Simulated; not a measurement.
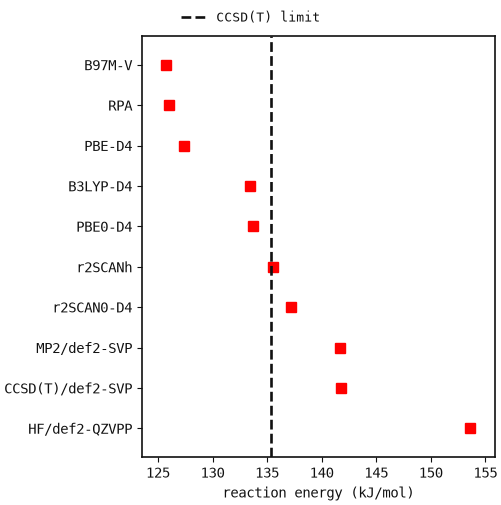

Electronic reaction energy of InHSeClF ([F][In]([Cl])[SeH]) + C₂H₅FSi (FC1C[SiH2]1) → C₂H₅FSeSi (FC1([SeH])C[SiH2]1) + InHClF ([F][InH][Cl]) (SMILES in brackets) at several levels (functionals in def2-TZVPP unless a basis is named), isolated molecules at PBE0-D4 triple-zeta geometries, minima by their frequencies, no zero-point or thermal terms. The line is frozen-core CCSD(T) at the basis limit (MP2 extrapolated from triple and quadruple zeta, plus CCSD(T) less MP2 in a smaller set). RPA holds a correlation term that converges slowly with the basis, so part of the distance to the limit is basis error. No dispersion term is added to r2SCANh. The distance of MP2/def2-SVP and CCSD(T)/def2-SVP to the limit includes basis error. Core potentials past Kr. The limit lies 4.2 kJ/mol from CCSD(T)/def2-TZVPP, so the line itself is uncertain by a part of that.

> Which level comes closest to the line (CCSD(T) limit), and which misses most?

Closest r2SCANh (135.5 kJ/mol), against 135.3 kJ/mol; farthest HF/def2-QZVPP (153.6 kJ/mol).

> Give the values.

```csv
level,kJ/mol,less CCSD(T) limit
B97M-V,125.8,−9.6
RPA,126.0,−9.3
PBE-D4,127.4,−7.9
B3LYP-D4,133.5,−1.9
PBE0-D4,133.7,−1.6
r2SCANh,135.5,0.2
r2SCAN0-D4,137.2,1.9
MP2/def2-SVP,141.7,6.4
CCSD(T)/def2-SVP,141.8,6.4
HF/def2-QZVPP,153.6,18.3
CCSD(T) limit,135.3,0.0
```

Known limits of this run: no scalar relativity up to krypton; outer-core shells are correlated without core-valence functions, which makes the correlated values less sure; spin-orbit coupling is left out, and with In it can shift these values.
